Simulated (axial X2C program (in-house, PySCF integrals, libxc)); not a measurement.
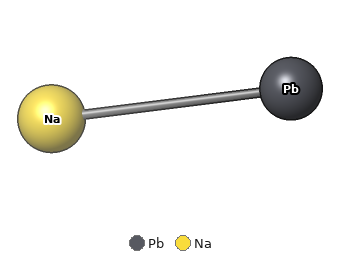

The molecule at the reference distance of 3.118 Å.

## Run report: PbNa⁻, relativistic diatomic calculation

System: PbNa⁻, single determinant with M_S = 2 and |Λ| = 0 (not the lowest found).
Method: PBE0, spin-free X2C-1e, Pb dyall-acv3z, Na dyall-av3z (cores contracted) (axial X2C program (in-house, PySCF integrals, libxc)).

Input file:
```
{"zs": [82, 11], "q": -1, "bas": ["dyall-acv3z", "dyall-av3z"], "levels": ["PBE0", "HF", "PBE"], "cc": true, "r0": 2.99, "thr": -1.0, "nmax": 90, "npts": 10, "nst": 2, "ntry": 6}
```

The line is the task of a batch: nuclear charges, charge, bases, the levels to run, a first guess of the distance and further settings. This report covers PBE0 without spin-orbit coupling. The log is that of the reference distance 3.118 Å, started from orbitals converged before.

Hardware: 1 thread of Arm Neoverse N1, 24 GiB of memory available, shared host.

The run was one of a batch that the task file lists, launched with:
```bash
python <driver script> task.json out
```

Log:
```
spin-free X2C-1e  PBE0
basis functions 254  fitting functions 1302  grid points 5087
iter        total energy     max residual
   1     -21048.442997857     8.97e-05
   2     -21048.442997907     7.00e-05
   3     -21048.442997945     8.24e-06
   4     -21048.442997946     1.03e-05
converged
one-electron -29122.98543125  Coulomb 8330.90355302  exact exchange -100.81177267  xc functional -308.63396675  nuclear repulsion 153.08461971
```

The points of the curve:

```
R (Å)    E (hartree)  dipole (D; origin at the first atom, positive when the second is positive)  highest filled (eV)  lowest empty (eV)
2.931  −21048.440925                                                                      −10.38                 0.34               1.31
3.025  −21048.442235                                                                      −10.19                 0.31               1.32
3.118  −21048.442998                                                                       −9.99                 0.28               1.32
3.227  −21048.443338                                                                       −9.76                 0.25               1.32
3.336  −21048.443260                                                                       −9.51                 0.21               1.32
```

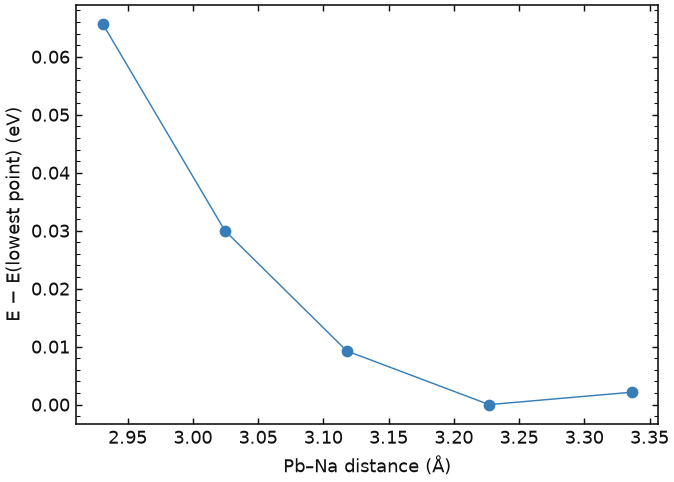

Energy at 5 bond lengths, for one set of occupations held fixed; the line joins the points. The lowest point is at 3.23 Å; the points are too few or too rough near it for spectroscopic constants. The lowest point lies 0.57 eV below Pb⁻ + Na.

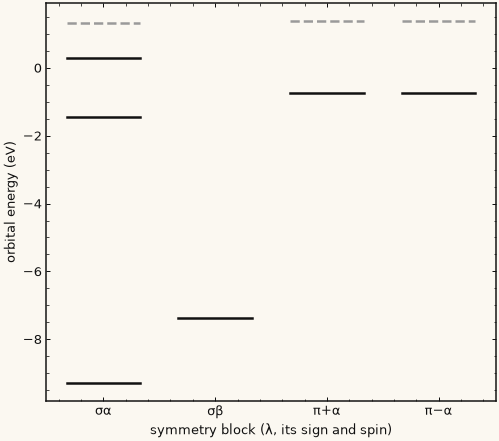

Orbital energies near the frontier at 3.12 Å, filled (solid) and empty (dashed); a label such as π−α means λ = −1 and α spin. The highest filled orbital (σα; 48 % Na s, 29 % Na p) lies at 0.28 eV, the lowest empty one (σα; 92 % Na p, 6 % Na s) at 1.32 eV. A filled level above zero is held only by the finite basis .

Results in brief:

| quantity | value |
| --- | --- |
| outcome | converged; a filled level lies above zero |
| largest ⟨S²⟩ along the curve | 6.00 |
| wall time | 19 s |
| peak memory | 0.59 GiB |

Notes:

The highest filled level (PBE0, up to 0.34 eV) lies above zero. That is common for anions, where the functional's self-interaction leaves the outer electrons unbound; only the finite basis holds them, so such levels depend on it. To bear in mind: 5 of the 10 points asked for were kept.
